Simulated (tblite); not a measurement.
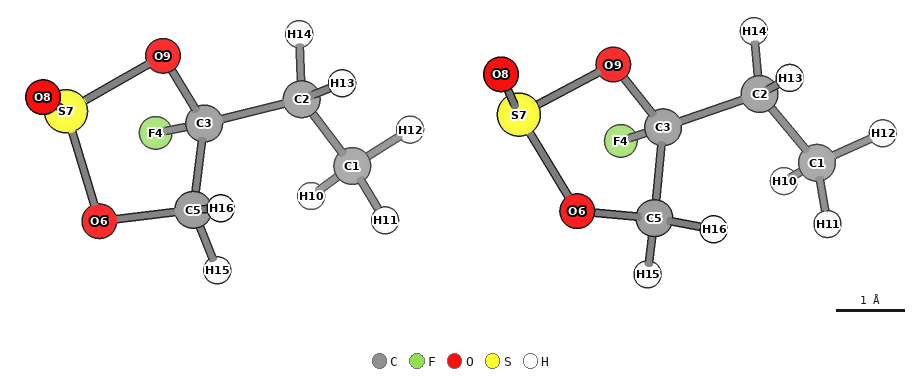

Two geometries of C4H7FO3S, drawn at one scale. One is the start of a relaxation, the other its converged end. Style: ball-and-stick. Shown at a tilt.

Computed with tblite 0.8.0, GFN2-xTB geometry optimisation, gas phase. 

### Which geometry has the lower energy?

The right one is the relaxed one. Over 66 geometry steps the energy falls by 1.042 eV. The atom that moves furthest after the best rigid fit is H16 (0.72 Å). By element the largest moves are H 0.72 Å, O 0.71 Å, F 0.17 Å, S 0.15 Å, C 0.13 Å. Among the contacts that change: S7–O8 1.527 → 1.421 Å, C3–C5 1.506 → 1.549 Å, O6–S7 1.721 → 1.679 Å, C1–C2 1.482 → 1.523 Å. Among the angles between lasting bonds that change: C5–O6–S7 100.5° → 113.5°, C3–O9–S7 99.5° → 109.7°, O6–S7–O9 99.5° → 90.2°. Groups turn about C5–O6 by about 45°, C3–C5 by about 35°, O6–S7 by about 30°.

Timing: a run of the GFN2-xTB geometry optimisation behind this (16 atoms in its input) took 0.71 s on one thread of Arm Neoverse N1, with a peak memory of 0.18 GiB. The host was shared with other jobs.
